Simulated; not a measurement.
**Molecular dynamics of ZrNH6ClO2 (part 1 of 4)**

System: ZrNH6ClO2.
Method: RKS B3LYP-D4/def2-SVP.

It belongs to a series of runs on one base structure; here: dynamics from the highest image of the converged band. Figures and captions count atoms from 1; the log counts them from 0 in places.

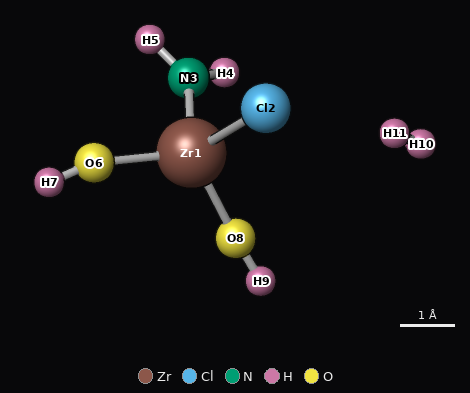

Fig. 1: The starting structure (ball-and-stick view, seen at a tilt; atoms are numbered from 1 in the order of the input). Sticks mark near contacts.

Input file:
```yaml
crystal:
  periodic: [false, false, false]
  atoms:
    - { symbol: Zr, position_ang: [-0.111952, 0.199137, -0.06404] }
    - { symbol: Cl, position_ang: [0.263192, 0.367854, 2.309568] }
    - { symbol: "N", position_ang: [1.675205, 0.288157, -1.022632] }
    - { symbol: H, position_ang: [2.299632, -0.494095, -1.215394] }
    - { symbol: H, position_ang: [2.098369, 1.135531, -1.396863] }
    - { symbol: O, position_ang: [-1.116732, 1.735708, -0.643723] }
    - { symbol: H, position_ang: [-1.81843, 2.307526, -0.96231] }
    - { symbol: O, position_ang: [-0.893709, -1.517716, -0.427619] }
    - { symbol: H, position_ang: [-1.301971, -2.381126, -0.5143] }
    - { symbol: H, position_ang: [1.561995, -3.07999, 2.122031] }
    - { symbol: H, position_ang: [1.337102, -2.375783, 2.305682] }
basis:
  gaussian: { orbitals: def2-SVP }
hamiltonian:
  xc: b3lyp
  dispersion: d4
md:
  timestep: 0.5
  n_steps: 200
  ensemble: nve
  temperature: 300.0
  initial_velocities: maxwell_boltzmann
  seed: 4288
```

Command:
```bash
dft run input.yaml --threads 4 --pin off --max-ram 5120MiB --backend cpu --events-out ev --progress --plain --runs-dir out
```

Log:
```
Engine: dft, aarch64-unknown-linux-gnu
Functional definition: B3LYP
  parameter a0 = 0.2
  parameter ax = 0.72
  parameter ac = 0.81
  exchange = (1 - a0 - ax)*slater_x + ax*b88_x + a0*exact_x
  correlation = (1 - ac)*vwn_rpa_c + ac*lyp_c
1290 factors; integrals over basis functions are off by at most 2.7e-4 eV
mean field evaluation 1: about -19466.2496 eV, gradient 9.7e1 eV
mean field evaluation 2: about -19369.3873 eV, gradient 2.3e2 eV
mean field evaluation 4: about -19483.5411 eV, gradient 1.1e1 eV
mean field evaluation 8: about -19483.8932 eV, gradient 4.0e-1 eV
mean field evaluation 16: about -19483.8936 eV, gradient 7.9e-6 eV
mean field -19483.89361535 eV, -716.0198837067 hartree, gradient 7.8e-6 eV, S^2 0.000000; 0 other end points of the search recorded, 0 dependent functions left out
the calculation of the forces begins
reference -19483.89399135 eV, -716.0198975246 hartree; 29, 29 occupied and 92, 92 virtual orbitals, 1290 factors
md step     0: t =     0.00 fs  T =   300.0 K  F+E_penalty+E_count = -19484.25680846 eV  E_kin = 0.349002 eV  conserved = -19483.90780646 eV  (28 SCF iters)
these checks for a lower state are left out or cut short: starts, cluster_reference, orbital_swaps, neighbouring_geometries, increment
1290 factors; integrals over basis functions are off by at most 3.0e-4 eV
mean field -19483.87807778 eV, -716.0193127117 hartree, gradient 8.8e-6 eV, S^2 0.000000; 0 other end points of the search recorded, 0 dependent functions left out
the calculation of the forces begins
reference -19483.87845408 eV, -716.0193265401 hartree; 29, 29 occupied and 92, 92 virtual orbitals, 1290 factors
md step     1: t =     0.50 fs  T =   287.2 K  F+E_penalty+E_count = -19484.24139895 eV  E_kin = 0.334133 eV  conserved = -19483.90726640 eV  (33 SCF iters, 5 dispersion substeps)
[... from here on the SCF iterations and repeated set-up lines of each step are left out, up to the last step ...]
md step     2: t =     1.00 fs  T =   255.2 K  F+E_penalty+E_count = -19484.20264811 eV  E_kin = 0.296834 eV  conserved = -19483.90581367 eV  (33 SCF iters, 5 dispersion substeps)
md step     3: t =     1.50 fs  T =   222.2 K  F+E_penalty+E_count = -19484.16281684 eV  E_kin = 0.258517 eV  conserved = -19483.90429975 eV  (33 SCF iters, 5 dispersion substeps)
md step     4: t =     2.00 fs  T =   207.2 K  F+E_penalty+E_count = -19484.14474086 eV  E_kin = 0.240991 eV  conserved = -19483.90375013 eV  (33 SCF iters, 5 dispersion substeps)
md step     5: t =     2.50 fs  T =   216.8 K  F+E_penalty+E_count = -19484.15673948 eV  E_kin = 0.252238 eV  conserved = -19483.90450171 eV  (34 SCF iters, 5 dispersion substeps)
md step     6: t =     3.00 fs  T =   242.2 K  F+E_penalty+E_count = -19484.18770369 eV  E_kin = 0.281781 eV  conserved = -19483.90592231 eV  (33 SCF iters, 5 dispersion substeps)
md step     7: t =     3.50 fs  T =   265.6 K  F+E_penalty+E_count = -19484.21609204 eV  E_kin = 0.309006 eV  conserved = -19483.90708639 eV  (33 SCF iters, 5 dispersion substeps)
md step     8: t =     4.00 fs  T =   271.9 K  F+E_penalty+E_count = -19484.22371949 eV  E_kin = 0.316263 eV  conserved = -19483.90745620 eV  (34 SCF iters, 5 dispersion substeps)
md step     9: t =     4.50 fs  T =   255.8 K  F+E_penalty+E_count = -19484.20449801 eV  E_kin = 0.297541 eV  conserved = -19483.90695680 eV  (33 SCF iters, 5 dispersion substeps)
md step    10: t =     5.00 fs  T =   223.7 K  F+E_penalty+E_count = -19484.16606929 eV  E_kin = 0.260239 eV  conserved = -19483.90583010 eV  (32 SCF iters, 5 dispersion substeps)
md step    11: t =     5.50 fs  T =   190.3 K  F+E_penalty+E_count = -19484.12596045 eV  E_kin = 0.221365 eV  conserved = -19483.90459543 eV  (33 SCF iters, 5 dispersion substeps)
md step    12: t =     6.00 fs  T =   171.4 K  F+E_penalty+E_count = -19484.10326177 eV  E_kin = 0.199351 eV  conserved = -19483.90391119 eV  (33 SCF iters, 5 dispersion substeps)
md step    13: t =     6.50 fs  T =   175.6 K  F+E_penalty+E_count = -19484.10850286 eV  E_kin = 0.204336 eV  conserved = -19483.90416698 eV  (33 SCF iters, 5 dispersion substeps)
md step    14: t =     7.00 fs  T =   199.9 K  F+E_penalty+E_count = -19484.13777691 eV  E_kin = 0.232588 eV  conserved = -19483.90518873 eV  (34 SCF iters, 5 dispersion substeps)
md step    15: t =     7.50 fs  T =   231.1 K  F+E_penalty+E_count = -19484.17530411 eV  E_kin = 0.268889 eV  conserved = -19483.90641550 eV  (32 SCF iters, 5 dispersion substeps)
md step    16: t =     8.00 fs  T =   253.4 K  F+E_penalty+E_count = -19484.20201463 eV  E_kin = 0.294737 eV  conserved = -19483.90727810 eV  (33 SCF iters, 5 dispersion substeps)
md step    17: t =     8.50 fs  T =   255.5 K  F+E_penalty+E_count = -19484.20457400 eV  E_kin = 0.297178 eV  conserved = -19483.90739598 eV  (29 SCF iters, 5 dispersion substeps)
md step    18: t =     9.00 fs  T =   236.3 K  F+E_penalty+E_count = -19484.18148905 eV  E_kin = 0.274855 eV  conserved = -19483.90663431 eV  (34 SCF iters, 5 dispersion substeps)
md step    19: t =     9.50 fs  T =   206.0 K  F+E_penalty+E_count = -19484.14490300 eV  E_kin = 0.239637 eV  conserved = -19483.90526645 eV  (33 SCF iters, 5 dispersion substeps)
md step    20: t =    10.00 fs  T =   182.0 K  F+E_penalty+E_count = -19484.11584715 eV  E_kin = 0.211758 eV  conserved = -19483.90408915 eV  (34 SCF iters, 5 dispersion substeps)
md step    21: t =    10.50 fs  T =   178.9 K  F+E_penalty+E_count = -19484.11205805 eV  E_kin = 0.208071 eV  conserved = -19483.90398718 eV  (33 SCF iters, 5 dispersion substeps)
md step    22: t =    11.00 fs  T =   197.7 K  F+E_penalty+E_count = -19484.13506908 eV  E_kin = 0.229982 eV  conserved = -19483.90508730 eV  (33 SCF iters, 5 dispersion substeps)
md step    23: t =    11.50 fs  T =   225.1 K  F+E_penalty+E_count = -19484.16838342 eV  E_kin = 0.261813 eV  conserved = -19483.90657007 eV  (34 SCF iters, 5 dispersion substeps)
md step    24: t =    12.00 fs  T =   242.4 K  F+E_penalty+E_count = -19484.18940652 eV  E_kin = 0.281964 eV  conserved = -19483.90744286 eV  (34 SCF iters, 5 dispersion substeps)
md step    25: t =    12.50 fs  T =   238.2 K  F+E_penalty+E_count = -19484.18439638 eV  E_kin = 0.277115 eV  conserved = -19483.90728108 eV  (33 SCF iters, 5 dispersion substeps)
md step    26: t =    13.00 fs  T =   214.0 K  F+E_penalty+E_count = -19484.15532364 eV  E_kin = 0.248987 eV  conserved = -19483.90633633 eV  (33 SCF iters, 5 dispersion substeps)
md step    27: t =    13.50 fs  T =   181.5 K  F+E_penalty+E_count = -19484.11638333 eV  E_kin = 0.211151 eV  conserved = -19483.90523212 eV  (33 SCF iters, 5 dispersion substeps)
md step    28: t =    14.00 fs  T =   154.8 K  F+E_penalty+E_count = -19484.08456266 eV  E_kin = 0.180029 eV  conserved = -19483.90453358 eV  (34 SCF iters, 5 dispersion substeps)
md step    29: t =    14.50 fs  T =   143.1 K  F+E_penalty+E_count = -19484.07088016 eV  E_kin = 0.166435 eV  conserved = -19483.90444472 eV  (33 SCF iters, 5 dispersion substeps)
md step    30: t =    15.00 fs  T =   147.9 K  F+E_penalty+E_count = -19484.07690506 eV  E_kin = 0.172051 eV  conserved = -19483.90485407 eV  (26 SCF iters, 5 dispersion substeps)
md step    31: t =    15.50 fs  T =   163.9 K  F+E_penalty+E_count = -19484.09620905 eV  E_kin = 0.190664 eV  conserved = -19483.90554496 eV  (34 SCF iters, 5 dispersion substeps)
md step    32: t =    16.00 fs  T =   181.8 K  F+E_penalty+E_count = -19484.11782817 eV  E_kin = 0.211543 eV  conserved = -19483.90628529 eV  (33 SCF iters, 5 dispersion substeps)
md step    33: t =    16.50 fs  T =   192.0 K  F+E_penalty+E_count = -19484.13015850 eV  E_kin = 0.223344 eV  conserved = -19483.90681457 eV  (33 SCF iters, 3 dispersion substeps)
md step    34: t =    17.00 fs  T =   187.7 K  F+E_penalty+E_count = -19484.12521310 eV  E_kin = 0.218361 eV  conserved = -19483.90685235 eV  (33 SCF iters, 3 dispersion substeps)
md step    35: t =    17.50 fs  T =   169.1 K  F+E_penalty+E_count = -19484.10295550 eV  E_kin = 0.196731 eV  conserved = -19483.90622403 eV  (30 SCF iters, 3 dispersion substeps)
md step    36: t =    18.00 fs  T =   144.8 K  F+E_penalty+E_count = -19484.07363972 eV  E_kin = 0.168506 eV  conserved = -19483.90513417 eV  (34 SCF iters, 3 dispersion substeps)
md step    37: t =    18.50 fs  T =   128.8 K  F+E_penalty+E_count = -19484.05416330 eV  E_kin = 0.149868 eV  conserved = -19483.90429504 eV  (34 SCF iters, 3 dispersion substeps)
md step    38: t =    19.00 fs  T =   131.3 K  F+E_penalty+E_count = -19484.05719158 eV  E_kin = 0.152759 eV  conserved = -19483.90443248 eV  (25 SCF iters, 3 dispersion substeps)
md step    39: t =    19.50 fs  T =   150.6 K  F+E_penalty+E_count = -19484.08068836 eV  E_kin = 0.175207 eV  conserved = -19483.90548149 eV  (34 SCF iters, 3 dispersion substeps)
md step    40: t =    20.00 fs  T =   174.0 K  F+E_penalty+E_count = -19484.10901835 eV  E_kin = 0.202444 eV  conserved = -19483.90657429 eV  (34 SCF iters, 3 dispersion substeps)
md step    41: t =    20.50 fs  T =   187.8 K  F+E_penalty+E_count = -19484.12548805 eV  E_kin = 0.218533 eV  conserved = -19483.90695497 eV  (33 SCF iters, 3 dispersion substeps)
md step    42: t =    21.00 fs  T =   186.5 K  F+E_penalty+E_count = -19484.12357153 eV  E_kin = 0.216947 eV  conserved = -19483.90662455 eV  (33 SCF iters, 3 dispersion substeps)
md step    43: t =    21.50 fs  T =   173.1 K  F+E_penalty+E_count = -19484.10747593 eV  E_kin = 0.201417 eV  conserved = -19483.90605934 eV  (33 SCF iters, 3 dispersion substeps)
md step    44: t =    22.00 fs  T =   154.7 K  F+E_penalty+E_count = -19484.08557037 eV  E_kin = 0.179990 eV  conserved = -19483.90558082 eV  (33 SCF iters, 3 dispersion substeps)
md step    45: t =    22.50 fs  T =   137.7 K  F+E_penalty+E_count = -19484.06543545 eV  E_kin = 0.160236 eV  conserved = -19483.90519938 eV  (34 SCF iters, 3 dispersion substeps)
md step    46: t =    23.00 fs  T =   127.4 K  F+E_penalty+E_count = -19484.05312283 eV  E_kin = 0.148204 eV  conserved = -19483.90491911 eV  (26 SCF iters, 3 dispersion substeps)
md step    47: t =    23.50 fs  T =   127.1 K  F+E_penalty+E_count = -19484.05279027 eV  E_kin = 0.147894 eV  conserved = -19483.90489581 eV  (26 SCF iters, 3 dispersion substeps)
md step    48: t =    24.00 fs  T =   136.9 K  F+E_penalty+E_count = -19484.06448114 eV  E_kin = 0.159222 eV  conserved = -19483.90525900 eV  (34 SCF iters, 3 dispersion substeps)
md step    49: t =    24.50 fs  T =   151.7 K  F+E_penalty+E_count = -19484.08236966 eV  E_kin = 0.176450 eV  conserved = -19483.90591950 eV  (34 SCF iters, 3 dispersion substeps)
md step    50: t =    25.00 fs  T =   163.0 K  F+E_penalty+E_count = -19484.09623514 eV  E_kin = 0.189658 eV  conserved = -19483.90657699 eV  (34 SCF iters, 3 dispersion substeps)
md step    51: t =    25.50 fs  T =   162.8 K  F+E_penalty+E_count = -19484.09621057 eV  E_kin = 0.189356 eV  conserved = -19483.90685498 eV  (33 SCF iters, 3 dispersion substeps)
md step    52: t =    26.00 fs  T =   148.0 K  F+E_penalty+E_count = -19484.07865874 eV  E_kin = 0.172170 eV  conserved = -19483.90648905 eV  (33 SCF iters, 3 dispersion substeps)
md step    53: t =    26.50 fs  T =   124.1 K  F+E_penalty+E_count = -19484.04992250 eV  E_kin = 0.144342 eV  conserved = -19483.90558042 eV  (34 SCF iters, 3 dispersion substeps)
md step    54: t =    27.00 fs  T =   102.8 K  F+E_penalty+E_count = -19484.02427957 eV  E_kin = 0.119574 eV  conserved = -19483.90470598 eV  (30 SCF iters, 3 dispersion substeps)
md step    55: t =    27.50 fs  T =    95.1 K  F+E_penalty+E_count = -19484.01517412 eV  E_kin = 0.110666 eV  conserved = -19483.90450847 eV  (26 SCF iters, 3 dispersion substeps)
md step    56: t =    28.00 fs  T =   103.9 K  F+E_penalty+E_count = -19484.02588883 eV  E_kin = 0.120840 eV  conserved = -19483.90504922 eV  (25 SCF iters, 3 dispersion substeps)
md step    57: t =    28.50 fs  T =   122.6 K  F+E_penalty+E_count = -19484.04846758 eV  E_kin = 0.142632 eV  conserved = -19483.90583531 eV  (33 SCF iters, 3 dispersion substeps)
md step    58: t =    29.00 fs  T =   141.1 K  F+E_penalty+E_count = -19484.07058051 eV  E_kin = 0.164135 eV  conserved = -19483.90644583 eV  (33 SCF iters, 3 dispersion substeps)
md step    59: t =    29.50 fs  T =   150.7 K  F+E_penalty+E_count = -19484.08204775 eV  E_kin = 0.175304 eV  conserved = -19483.90674397 eV  (33 SCF iters, 3 dispersion substeps)
md step    60: t =    30.00 fs  T =   147.0 K  F+E_penalty+E_count = -19484.07763423 eV  E_kin = 0.170995 eV  conserved = -19483.90663906 eV  (33 SCF iters, 3 dispersion substeps)
md step    61: t =    30.50 fs  T =   131.2 K  F+E_penalty+E_count = -19484.05869826 eV  E_kin = 0.152624 eV  conserved = -19483.90607439 eV  (33 SCF iters, 3 dispersion substeps)
md step    62: t =    31.00 fs  T =   110.5 K  F+E_penalty+E_count = -19484.03383394 eV  E_kin = 0.128601 eV  conserved = -19483.90523249 eV  (34 SCF iters, 3 dispersion substeps)
md step    63: t =    31.50 fs  T =    95.7 K  F+E_penalty+E_count = -19484.01589317 eV  E_kin = 0.111359 eV  conserved = -19483.90453381 eV  (26 SCF iters, 3 dispersion substeps)
md step    64: t =    32.00 fs  T =    95.5 K  F+E_penalty+E_count = -19484.01550503 eV  E_kin = 0.111128 eV  conserved = -19483.90437706 eV  (25 SCF iters, 3 dispersion substeps)
md step    65: t =    32.50 fs  T =   111.8 K  F+E_penalty+E_count = -19484.03495342 eV  E_kin = 0.130078 eV  conserved = -19483.90487578 eV  (26 SCF iters, 5 dispersion substeps)
md step    66: t =    33.00 fs  T =   138.1 K  F+E_penalty+E_count = -19484.06641605 eV  E_kin = 0.160599 eV  conserved = -19483.90581678 eV  (34 SCF iters, 5 dispersion substeps)
md step    67: t =    33.50 fs  T =   162.1 K  F+E_penalty+E_count = -19484.09534896 eV  E_kin = 0.188557 eV  conserved = -19483.90679175 eV  (33 SCF iters, 5 dispersion substeps)
md step    68: t =    34.00 fs  T =   171.6 K  F+E_penalty+E_count = -19484.10698108 eV  E_kin = 0.199647 eV  conserved = -19483.90733418 eV  (33 SCF iters, 5 dispersion substeps)
md step    69: t =    34.50 fs  T =   160.4 K  F+E_penalty+E_count = -19484.09361266 eV  E_kin = 0.186553 eV  conserved = -19483.90705987 eV  (32 SCF iters, 5 dispersion substeps)
md step    70: t =    35.00 fs  T =   132.7 K  F+E_penalty+E_count = -19484.06029023 eV  E_kin = 0.154343 eV  conserved = -19483.90594684 eV  (33 SCF iters, 5 dispersion substeps)
md step    71: t =    35.50 fs  T =   103.2 K  F+E_penalty+E_count = -19484.02461880 eV  E_kin = 0.120028 eV  conserved = -19483.90459092 eV  (33 SCF iters, 5 dispersion substeps)
md step    72: t =    36.00 fs  T =    89.0 K  F+E_penalty+E_count = -19484.00741855 eV  E_kin = 0.103480 eV  conserved = -19483.90393822 eV  (26 SCF iters, 5 dispersion substeps)
md step    73: t =    36.50 fs  T =    98.1 K  F+E_penalty+E_count = -19484.01864646 eV  E_kin = 0.114164 eV  conserved = -19483.90448228 eV  (26 SCF iters, 5 dispersion substeps)
md step    74: t =    37.00 fs  T =   124.0 K  F+E_penalty+E_count = -19484.05008439 eV  E_kin = 0.144274 eV  conserved = -19483.90581014 eV  (30 SCF iters, 5 dispersion substeps)
md step    75: t =    37.50 fs  T =   149.8 K  F+E_penalty+E_count = -19484.08131306 eV  E_kin = 0.174298 eV  conserved = -19483.90701544 eV  (33 SCF iters, 5 dispersion substeps)
md step    76: t =    38.00 fs  T =   159.8 K  F+E_penalty+E_count = -19484.09330607 eV  E_kin = 0.185888 eV  conserved = -19483.90741799 eV  (33 SCF iters, 5 dispersion substeps)
md step    77: t =    38.50 fs  T =   148.0 K  F+E_penalty+E_count = -19484.07912155 eV  E_kin = 0.172221 eV  conserved = -19483.90690087 eV  (33 SCF iters, 5 dispersion substeps)
md step    78: t =    39.00 fs  T =   120.7 K  F+E_penalty+E_count = -19484.04618881 eV  E_kin = 0.140387 eV  conserved = -19483.90580147 eV  (33 SCF iters, 5 dispersion substeps)
md step    79: t =    39.50 fs  T =    91.7 K  F+E_penalty+E_count = -19484.01129336 eV  E_kin = 0.106633 eV  conserved = -19483.90466066 eV  (34 SCF iters, 5 dispersion substeps)
md step    80: t =    40.00 fs  T =    75.7 K  F+E_penalty+E_count = -19483.99206313 eV  E_kin = 0.088070 eV  conserved = -19483.90399318 eV  (26 SCF iters, 5 dispersion substeps)
md step    81: t =    40.50 fs  T =    81.4 K  F+E_penalty+E_count = -19483.99880641 eV  E_kin = 0.094715 eV  conserved = -19483.90409180 eV  (26 SCF iters, 5 dispersion substeps)
md step    82: t =    41.00 fs  T =   107.5 K  F+E_penalty+E_count = -19484.02994875 eV  E_kin = 0.125034 eV  conserved = -19483.90491487 eV  (26 SCF iters, 5 dispersion substeps)
md step    83: t =    41.50 fs  T =   143.2 K  F+E_penalty+E_count = -19484.07270125 eV  E_kin = 0.166575 eV  conserved = -19483.90612623 eV  (34 SCF iters, 5 dispersion substeps)
md step    84: t =    42.00 fs  T =   172.9 K  F+E_penalty+E_count = -19484.10833174 eV  E_kin = 0.201113 eV  conserved = -19483.90721883 eV  (33 SCF iters, 5 dispersion substeps)
md step    85: t =    42.50 fs  T =   182.8 K  F+E_penalty+E_count = -19484.12024307 eV  E_kin = 0.212604 eV  conserved = -19483.90763928 eV  (33 SCF iters, 5 dispersion substeps)
md step    86: t =    43.00 fs  T =   168.2 K  F+E_penalty+E_count = -19484.10267963 eV  E_kin = 0.195682 eV  conserved = -19483.90699740 eV  (33 SCF iters, 5 dispersion substeps)
md step    87: t =    43.50 fs  T =   138.3 K  F+E_penalty+E_count = -19484.06633011 eV  E_kin = 0.160868 eV  conserved = -19483.90546246 eV  (34 SCF iters, 5 dispersion substeps)
md step    88: t =    44.00 fs  T =   112.6 K  F+E_penalty+E_count = -19484.03499702 eV  E_kin = 0.131005 eV  conserved = -19483.90399188 eV  (34 SCF iters, 5 dispersion substeps)
md step    89: t =    44.50 fs  T =   109.3 K  F+E_penalty+E_count = -19484.03088390 eV  E_kin = 0.127145 eV  conserved = -19483.90373910 eV  (26 SCF iters, 5 dispersion substeps)
md step    90: t =    45.00 fs  T =   131.4 K  F+E_penalty+E_count = -19484.05776153 eV  E_kin = 0.152843 eV  conserved = -19483.90491808 eV  (33 SCF iters, 5 dispersion substeps)
md step    91: t =    45.50 fs  T =   164.5 K  F+E_penalty+E_count = -19484.09791007 eV  E_kin = 0.191343 eV  conserved = -19483.90656752 eV  (34 SCF iters, 5 dispersion substeps)
md step    92: t =    46.00 fs  T =   187.8 K  F+E_penalty+E_count = -19484.12603735 eV  E_kin = 0.218479 eV  conserved = -19483.90755855 eV  (33 SCF iters, 5 dispersion substeps)
md step    93: t =    46.50 fs  T =   188.1 K  F+E_penalty+E_count = -19484.12624760 eV  E_kin = 0.218778 eV  conserved = -19483.90746942 eV  (30 SCF iters, 5 dispersion substeps)
md step    94: t =    47.00 fs  T =   165.5 K  F+E_penalty+E_count = -19484.09911981 eV  E_kin = 0.192562 eV  conserved = -19483.90655784 eV  (33 SCF iters, 5 dispersion substeps)
md step    95: t =    47.50 fs  T =   131.5 K  F+E_penalty+E_count = -19484.05832216 eV  E_kin = 0.152975 eV  conserved = -19483.90534696 eV  (34 SCF iters, 5 dispersion substeps)
md step    96: t =    48.00 fs  T =   101.6 K  F+E_penalty+E_count = -19484.02253086 eV  E_kin = 0.118171 eV  conserved = -19483.90435941 eV  (34 SCF iters, 5 dispersion substeps)
md step    97: t =    48.50 fs  T =    88.6 K  F+E_penalty+E_count = -19484.00709794 eV  E_kin = 0.103103 eV  conserved = -19483.90399487 eV  (26 SCF iters, 5 dispersion substeps)
md step    98: t =    49.00 fs  T =    97.4 K  F+E_penalty+E_count = -19484.01774356 eV  E_kin = 0.113339 eV  conserved = -19483.90440496 eV  (26 SCF iters, 5 dispersion substeps)
md step    99: t =    49.50 fs  T =   122.7 K  F+E_penalty+E_count = -19484.04816898 eV  E_kin = 0.142766 eV  conserved = -19483.90540270 eV  (34 SCF iters, 5 dispersion substeps)
```

The B3LYP-D4/def2-SVP dynamics run behind this (11 atoms in its input) took 6.1 min on 4 threads of Arm Neoverse V2, with a peak memory of 0.3 GiB. The host was shared, so the time is rough. The program was a development build.
